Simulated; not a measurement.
# Mg(0001) + 1 ML Br (hollow) / vacuum / Mg(0001) under bias, part 2 of 2

Wanted: I(V), the biased transmission and the potential profile of Mg(0001) + 1 ML Br (hollow) / vacuum / Mg(0001).

unnamed code; plane-wave DFT, PBE, PAW files; relaxation of a short slab with its outermost layers held (the session's first sound run).

So far. Step 2 (Relaxing the junction's middle): The largest force component on a free atom ends at 0.024 eV/Å, under the tolerance of 0.03, after 3 steps.

## (3) Under bias

This step: plane-wave DFT, PBE, PAW files; density and current solved under bias between two reservoirs (Landauer), middle relaxed in a short slab, bulk layers laid on.

System of this step: Mg(0001) + 1 ML Br (hollow) / vacuum / Mg(0001). The cell holds 22 atoms: 21 Mg and 1 Br. Cell: a = 3.209 Å, b = 3.209 Å, c = 70.549 Å, α = 90.0°, β = 90.0°, γ = 120.0°. It derives from Mg. Regions: left lead, 12 atoms (11 Mg and 1 Br); right lead, 10 atoms (10 Mg). Vacuum lies along c.

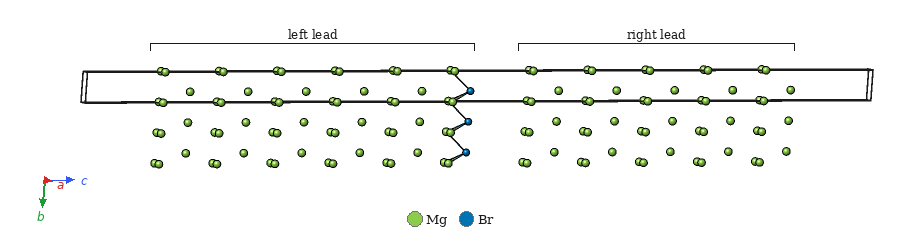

The cell of this step (magnesium green, bromine blue). Bonds to atoms that aren't drawn are left out. 1×3×1 cells are drawn. Some periodic images of atoms are drawn too.

Contents of input.yaml:

```yaml
crystal:
  lattice:
    - [3.20927, 0.0, 0.0]
    - [-1.604635, 2.7793093476, 0.0]
    - [0.0, 0.0, 70.5489241798]
  atoms:
    - { symbol: Mg, position: [0.0, 0.0, 0.0992219241] }
    - { symbol: Mg, position: [0.3333333333, 0.6666666667, 0.1361489932] }
    - { symbol: Mg, position: [0.0, 0.0, 0.1730760623] }
    - { symbol: Mg, position: [0.3333333333, 0.6666666667, 0.2100031315] }
    - { symbol: Mg, position: [0.0, 0.0, 0.2469302006] }
    - { symbol: Mg, position: [0.3333333333, 0.6666666667, 0.2838572697] }
    - { symbol: Mg, position: [0.0, 0.0, 0.3207843389] }
    - { symbol: Mg, position: [0.3333333333, 0.6666666667, 0.357711408] }
    - { symbol: Mg, position: [0.0, 0.0, 0.3946384771] }
    - { symbol: Mg, position: [0.3333333333, 0.6666666667, 0.4313453734] }
    - { symbol: Mg, position: [0.0, 0.0, 0.4677326116] }
    - { symbol: Br, position: [0.3333333333, 0.6666666667, 0.4930799845] }
    - { symbol: Mg, position: [0.0, 0.0, 0.5678275971] }
    - { symbol: Mg, position: [0.3333333333, 0.6666666667, 0.6053615229] }
    - { symbol: Mg, position: [0.0, 0.0, 0.642288592] }
    - { symbol: Mg, position: [0.3333333333, 0.6666666667, 0.6792156611] }
    - { symbol: Mg, position: [0.0, 0.0, 0.7161427303] }
    - { symbol: Mg, position: [0.3333333333, 0.6666666667, 0.7530697994] }
    - { symbol: Mg, position: [0.0, 0.0, 0.7899968685] }
    - { symbol: Mg, position: [0.3333333333, 0.6666666667, 0.8269239377] }
    - { symbol: Mg, position: [0.0, 0.0, 0.8638510068] }
    - { symbol: Mg, position: [0.3333333333, 0.6666666667, 0.9007780759] }
kpoints:
  mp_grid: { grid: [7, 7, 1] }
hamiltonian:
  xc: pbe
scf:
  occupations: { method: fermi_dirac, width: 0.1 }
  max_iter: 80
output:
  current_voltage:
    leads: [[3, 5], [17, 19]]
    bias: [0.5, -0.5, 1.0, -1.0]
    kmesh: [16, 16]
    de: 0.036
    electrode_ends: [11, 12]
  write_potential: true
  write_density: true
  volumetric_format: npy
  elf: true
```

Command:

```sh
> dft run input.yaml --threads 8 --pin off --max-ram 14336MiB --backend cpu --events-out ev --progress --plain --runs-dir out
```

Numbers of over 12 decimals in the logs are rounded to 6 here.

What it wrote:

```text
[...]
Crystal: 22 atoms, lattice volume = 629.265 Å³
Basis set: ecut = 420 eV, 12487 PW (Γ)
Bands: 131, of which v1, the nominal top of the filled ones, is band 109 counted from 1 (108 counted from 0)
Symmetry: 6 space group operations
[...]
k-points: 8 of 49 (time reversal used)
[...]
SCF iter   1: F=—  HF=-43184.556212 eV  |F-HF|=—  |Δ(HF+E_count)|=         —  Δρ=8.16e-3  dr2=3.75e2  ethr=1.77e-3  ⟨swp⟩=11.6  Hψ=5008  notcnv=0  defer=24
[...]
SCF iter   8: F=-43183.418272 eV  HF=-43183.418272 eV  |F-HF|=2.28e-8  |Δ(HF+E_count)|=   1.37e-8  Δρ=1.09e-6  dr2=3.43e-8  ethr=4.61e-11  ⟨swp⟩=14.9  Hψ=3822  notcnv=0
SCF 1 converged in 8 iterations: F = -43183.418272 eV  dr2 = 3.43e-8
[...]
bias +0 V, iteration  1: dr2 1.90e-2 eV, mean Fermi level 3.9440 eV
bias +0 V, iteration  2: dr2 1.85e-4 eV, mean Fermi level 3.9467 eV
bias +0 V, iteration  3: dr2 2.16e-5 eV, mean Fermi level 3.9469 eV
bias +0 V, iteration  4: dr2 2.33e-6 eV, mean Fermi level 3.9470 eV
bias +0 V, iteration  5: dr2 4.20e-7 eV, mean Fermi level 3.9470 eV
bias +0 V, iteration  6: dr2 1.15e-8 eV, mean Fermi level 3.9470 eV
bias +0.5 V, iteration  1: dr2 9.01e1 eV, mean Fermi level 3.9044 eV
bias +0.5 V, iteration  2: dr2 1.51e1 eV, mean Fermi level 3.9386 eV
bias +0.5 V, iteration  3: dr2 1.89e-1 eV, mean Fermi level 3.9367 eV
bias +0.5 V, iteration  4: dr2 2.40e-3 eV, mean Fermi level 3.9380 eV
bias +0.5 V, iteration  5: dr2 1.61e-4 eV, mean Fermi level 3.9383 eV
bias +0.5 V, iteration  6: dr2 5.85e-5 eV, mean Fermi level 3.9383 eV
bias +0.5 V, iteration  7: dr2 1.66e-6 eV, mean Fermi level 3.9383 eV
bias +0.5 V, iteration  8: dr2 9.67e-7 eV, mean Fermi level 3.9383 eV
bias +0.5 V, iteration  9: dr2 4.22e-8 eV, mean Fermi level 3.9383 eV
bias -0.5 V, iteration  1: dr2 6.18e-4 eV, mean Fermi level 3.9551 eV
bias -0.5 V, iteration  2: dr2 9.76e-5 eV, mean Fermi level 3.9562 eV
bias -0.5 V, iteration  3: dr2 8.97e-6 eV, mean Fermi level 3.9566 eV
bias -0.5 V, iteration  4: dr2 3.72e-7 eV, mean Fermi level 3.9568 eV
bias -0.5 V, iteration  5: dr2 7.58e-8 eV, mean Fermi level 3.9568 eV
bias +1 V, iteration  1: dr2 1.74e-3 eV, mean Fermi level 3.9259 eV
bias +1 V, iteration  2: dr2 3.52e-4 eV, mean Fermi level 3.9278 eV
bias +1 V, iteration  3: dr2 5.50e-5 eV, mean Fermi level 3.9282 eV
bias +1 V, iteration  4: dr2 4.88e-6 eV, mean Fermi level 3.9285 eV
bias +1 V, iteration  5: dr2 1.50e-6 eV, mean Fermi level 3.9285 eV
bias +1 V, iteration  6: dr2 9.27e-8 eV, mean Fermi level 3.9285 eV
bias -1 V, iteration  1: dr2 2.07e-3 eV, mean Fermi level 3.9642 eV
bias -1 V, iteration  2: dr2 2.61e-4 eV, mean Fermi level 3.9656 eV
bias -1 V, iteration  3: dr2 1.11e-5 eV, mean Fermi level 3.9658 eV
bias -1 V, iteration  4: dr2 8.26e-7 eV, mean Fermi level 3.9659 eV
bias -1 V, iteration  5: dr2 9.44e-8 eV, mean Fermi level 3.9659 eV
transmission: 141 of 1410 steps passed
transmission: 282 of 1410 steps passed
[...]
transmission: 1440 of 1440 steps passed
[...]
SCF converged after 8 iterations
Free energy (F): -43183.418272 eV
[...]
Internal energy: -43183.119242 eV  (E = F + TS)
E sigma→0 (E₀):  -43183.268757 eV
Entropy (-TS):   -0.299030 eV (-13.592 meV/atom)
Fermi energy:    3.944935 eV
[...]
--- Band table (eV; the first three rows and the last of 8) ---
  k-point 0: bands = [... 105 lower, 1.8362, 2.2649, 2.5405, 3.2569, 3.2569, 3.2967, 3.6777, 4.2515, ... 18 higher]
  k-point 1: bands = [... 105 lower, 1.8871, 2.2206, 2.6387, 2.9090, 2.9407, 3.6711, 4.0492, 4.6199, ... 18 higher]
  k-point 2: bands = [... 105 lower, 2.4398, 2.9130, 3.3441, 3.7267, 4.0109, 4.7001, 5.0956, 5.5834, ... 18 higher]
  k-point 7: bands = [... 105 lower, 4.2781, 4.2846, 4.2990, 4.3112, 4.3279, 4.4004, 4.4342, 4.5772, ... 18 higher]
--- Current–voltage curve ---
  leads      : [3, 5] from 7.00 to 27.84 and [17, 19] from 42.71 to 63.55 Å, reservoirs outside 20.26 and 50.29
  electrodes : end at 34.79 and 40.06 Å
  density    : 176 bands, filled at a thermal energy of 1.000e-1 eV; current at 300 K
  bias (V)   current (A)   every other point   every other energy   edges, levels   drop (V)   electrons moved   misfit (meV)   iterations
        +0      0.0000e0            0.0000e0             0.0000e0        0.0000e0     +0.000            0.00e0           41.4   6
      +0.5     2.4092e-7           2.4135e-7            2.4093e-7      3.4866e-11     +0.495           8.15e-3           41.4   9
      -0.5    -2.1234e-7          -2.0771e-7           -2.1241e-7      9.3708e-11     -0.495          -8.15e-3           40.0   5
        +1     4.8144e-7           4.8477e-7            4.8145e-7      6.8691e-11     +0.991           1.63e-2           41.5   6
        -1    -4.3198e-7          -4.2565e-7           -4.3203e-7       1.6027e-9     -0.990          -1.63e-2           38.3   5
  At 0 V the conductance is 5.1651e-7 S, 5.7907e12 S/m².
```

The job ended after 2.9 min (8 threads of AMD EPYC 9R14 (Zen 4), shared host; peak memory 4.1 GiB).

This step gave:

| Item | Value |
| --- | --- |
| free energy | -43183.4183 eV |
| energy at zero smearing | -43183.2688 eV |
| Fermi energy | 3.945 eV |
| conductance at 0 V | 5.79e12 S/m² |
| conductance at 0 V per cell | 0.006666 G₀ |
| current at 0.5 V | 2.41e-7 A |
| voltage drop at 0.5 V | 0.4952 V |
| current at -0.5 V | -2.12e-7 A |
| voltage drop at -0.5 V | -0.4952 V |
| current at 1 V | 4.81e-7 A |
| voltage drop at 1 V | 0.9911 V |
| current at -1 V | -4.32e-7 A |
| voltage drop at -1 V | -0.9898 V |
| cell area | 8.920 Å² |
| I/V at the lowest positive bias, per cell | 0.006219 G₀ |

Cell area 8.920 Å². The current through one cell, I by bias:

| bias (V) | current through one cell, I (nA) |
| --- | --- |
| -1.000 | -432 |
| -0.500 | -212 |
| 0.000 | 0 |
| 0.500 | 241 |
| 1.000 | 481 |

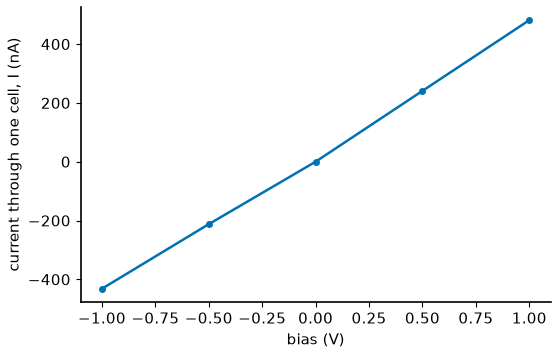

Current through one cell, I against bias.

Curves for up to five of the biases; the window between the two Fermi levels is ±V/2. Transmission per spin, zone mean against energy, zero at the mean Fermi level; read off at these points:

| energy (eV) | 0 V | 0.5 V | -0.5 V | 1 V | -1 V |
| --- | --- | --- | --- | --- | --- |
| -0.7 | - | - | - | 0.00375 | 0.00216 |
| -0.6 | - | - | - | 0.00222 | 0.00236 |
| -0.5 | - | 0.00322 | 0.00272 | 0.00313 | 0.00296 |
| -0.4 | - | 0.00387 | 0.00332 | 0.00347 | 0.00330 |
| -0.3 | - | 0.00436 | 0.00369 | 0.00377 | 0.00336 |
| -0.2 | 0.00540 | 0.00479 | 0.00418 | 0.00456 | 0.00416 |
| -0.1 | 0.00609 | 0.00567 | 0.00487 | 0.00518 | 0.00458 |
| 0.0 | 0.00662 | 0.00615 | 0.00537 | 0.00547 | 0.00512 |
| 0.1 | 0.00742 | 0.00697 | 0.00612 | 0.00643 | 0.00597 |
| 0.2 | 0.00817 | 0.00739 | 0.00676 | 0.00778 | 0.00683 |
| 0.3 | - | 0.00851 | 0.00778 | 0.00863 | 0.00753 |
| 0.4 | - | 0.00982 | 0.00923 | 0.00963 | 0.00853 |
| 0.5 | - | 0.0111 | 0.0108 | 0.0108 | 0.00942 |
| 0.6 | - | - | - | 0.0126 | 0.0107 |
| 0.7 | - | - | - | 0.0140 | 0.0118 |

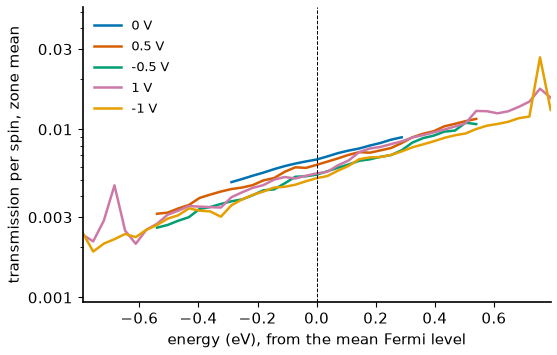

Transmission per spin, zone mean, plotted against energy.

Table of open channels of the leads at 0 V, zone mean by energy, zero at the Fermi level:

| energy (eV) | channels left | channels right |
| --- | --- | --- |
| -0.288 | 0.848 | 0.848 |
| -0.252 | 0.824 | 0.824 |
| -0.216 | 0.871 | 0.871 |
| -0.180 | 0.895 | 0.895 |
| -0.144 | 0.941 | 0.941 |
| -0.108 | 0.941 | 0.941 |
| -0.072 | 0.941 | 0.941 |
| -0.036 | 0.941 | 0.941 |
| 0.000 | 0.918 | 0.918 |
| 0.036 | 1.06 | 1.06 |
| 0.072 | 1.06 | 1.06 |
| 0.108 | 0.965 | 0.965 |
| 0.144 | 0.941 | 0.941 |
| 0.180 | 1.08 | 1.08 |
| 0.216 | 1.01 | 1.01 |
| 0.252 | 1.01 | 1.01 |
| 0.288 | 1.01 | 0.965 |

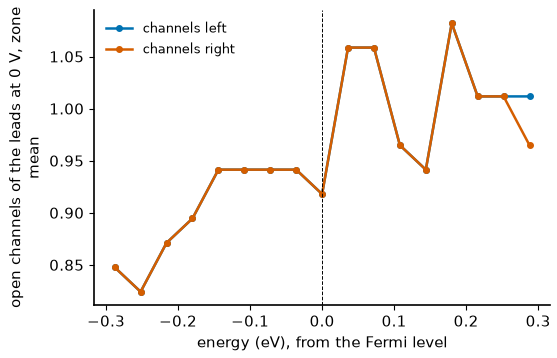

Open channels of the leads at 0 V, zone mean, plotted against energy.

Hartree potential energy less that at 0 V, planar mean against z:

| z (Å) | 0.5 V (eV) | -0.5 V (eV) | 1 V (eV) | -1 V (eV) |
| --- | --- | --- | --- | --- |
| 0 | -0.0172 | 0.00548 | -0.0296 | 0.0149 |
| 10 | 0.241 | -0.240 | 0.481 | -0.479 |
| 20 | 0.240 | -0.235 | 0.479 | -0.470 |
| 30 | 0.238 | -0.238 | 0.477 | -0.477 |
| 40 | -0.257 | 0.257 | -0.516 | 0.513 |
| 50 | -0.255 | 0.259 | -0.511 | 0.516 |
| 60 | -0.259 | 0.261 | -0.518 | 0.520 |
| 70 | -0.0450 | 0.0331 | -0.0844 | 0.0696 |

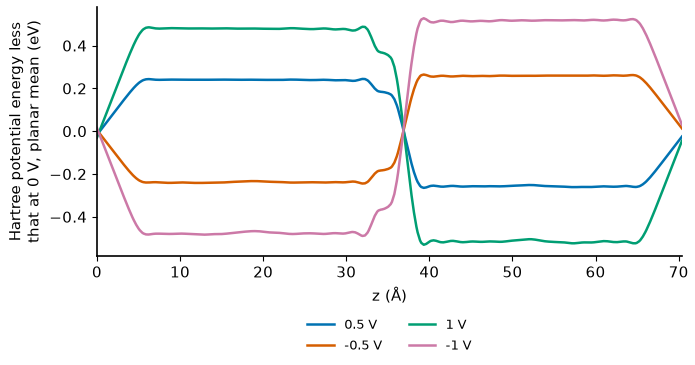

Hartree potential energy less that at 0 V, planar mean, plotted against z.

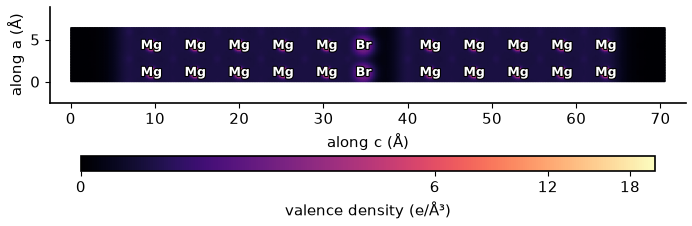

Valence density in the ca plane at fractional y = 0.667, with atoms of Mg and Br within 0.2 Å of it. It is the smooth field of the valence electrons, not physical close to the nuclei. The colour scale is stretched toward low values.

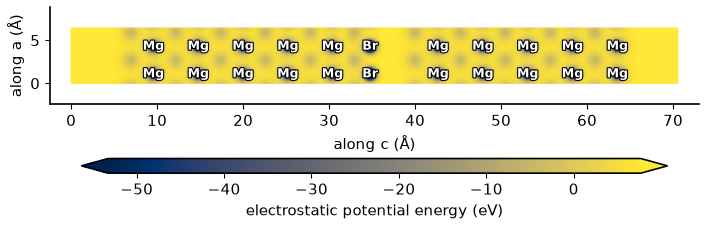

Electrostatic potential energy in the ca plane at fractional y = 0.667, with atoms of Mg and Br within 0.2 Å of it. With pseudopotentials it is smooth inside the atoms' cores, unlike the true potential.

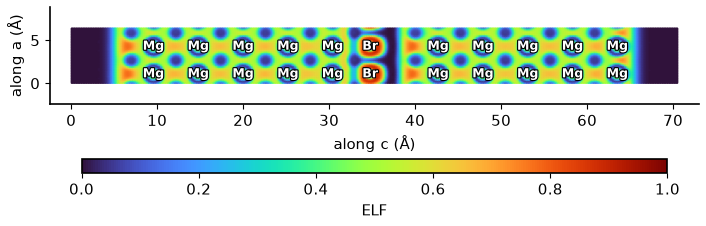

ELF in the ca plane at fractional y = 0.667, with atoms of Mg and Br within 0.2 Å of it. It is the smooth field of the valence electrons, not physical close to the nuclei.

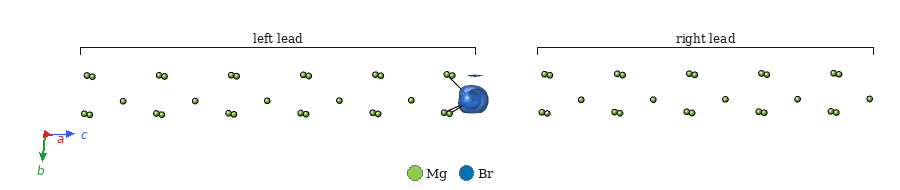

Surface of ELF = 0.81. Bonds to atoms that aren't drawn are left out.

The biased cycles converged, and the potential of a lead differs from one period to the next by at most 41 meV, within some hundredths of an eV as wanted.

By hand: at 1 V the transmission averages 0.00616 per spin between −V/2 and V/2, so I ≈ G0 T V = 7.748×10⁻⁵ S × 0.00616 × 1 V = 4.8e-7 A, against 4.8e-7 A from the program's sum.

## (4) Slope of the curve

This step: plane-wave DFT, PBE, PAW files; density and current solved under bias between two reservoirs (Landauer), differences of the sweep.

Table of dI/dV by differences by bias:

| bias (V) | dI/dV by differences (G0 a cell) |
| --- | --- |
| -0.750 | 0.00567 |
| -0.250 | 0.00548 |
| 0.250 | 0.00622 |
| 0.750 | 0.00621 |

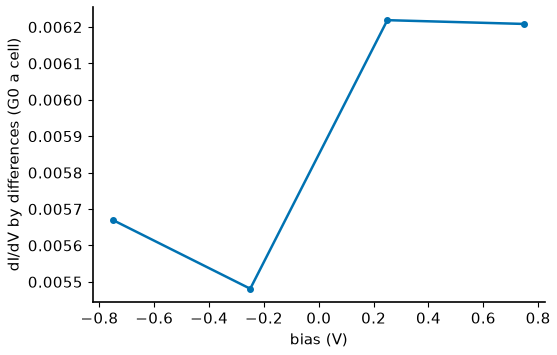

dI/dV by differences against bias.

Rectification, by row:

| \|V\| (V) | I(+V) / \|I(-V)\| |
| --- | --- |
| 0.5 | 1.135 |
| 1 | 1.114 |

## (5) Summary of results

```json
{
  "conductance at 0 V": "5.8e12 S/m²",
  "current density at -1 V": "-4.84e12 A/m²",
  "current density at -0.5 V": "-2.38e12 A/m²",
  "current density at 0.5 V": "2.70e12 A/m²",
  "current density at 1 V": "5.40e12 A/m²",
  "voltage drop at 1 V": "0.991 V"
}
```

The junction passes 5.4e12 A/m² at 1 V and has a conductance of 5.8e12 S/m² at 0 V. With 0.0067 G0 per surface cell the junction is in the tunnelling regime. 99.1 % of the bias falls between the cuts in the two leads at 1 V, the rest at the reservoirs. From 0.5 to 1 V in size, I/V changes by a factor of 1.00 on the positive branch (near linear) and 1.0 on the negative one (near linear). At ±1 V the current is 1.1 times larger when the lower lead has the higher Fermi level, and the half mesh gives the same sense (1.1). On every other k-point the current differs by up to 2.2 % (at -0.5 V), a sign, though no proof, that the mesh serves. After relaxation the Br layer stands 1.8 Å over the lower face and 5.3 Å under the upper one. A full monolayer in a 1×1 cell is an idealisation; many of these adsorbates order at lower coverage.

[Logs are printed without paths, hosts, clocks, repeated set-up lines and the standing remarks that a program may print on its own settings, such as how far it seeks lower states.]

[Hosts, paths, dates, database ids (printed as entryN), source tags and the programs' standing remarks are cut or masked in the printed files.]
